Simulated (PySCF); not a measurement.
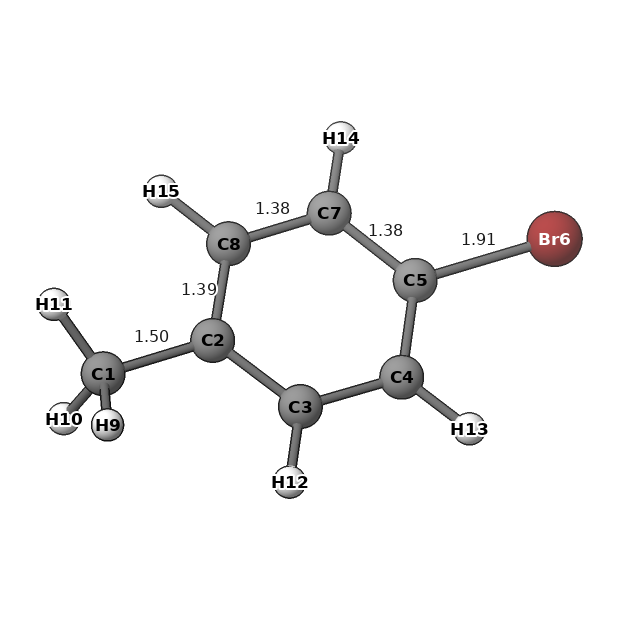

The numbers beside the sticks are distances in Å. Sticks don't show bond order. The geometry was computed by an optimisation with GFN2-xTB. No frequency run is at hand to confirm it as a minimum.

Q: Which of the marked bonds are single, double, triple or aromatic?

A: C1–C2 single; C2–C8 aromatic; C5–Br6 single; C5–C7 aromatic; C7–C8 aromatic.

Q: Write the SMILES.

A: Cc1ccc(Br)cc1

The run behind this (15 atoms in its input) took 1.8 min of wall time on one thread (processor not recorded).
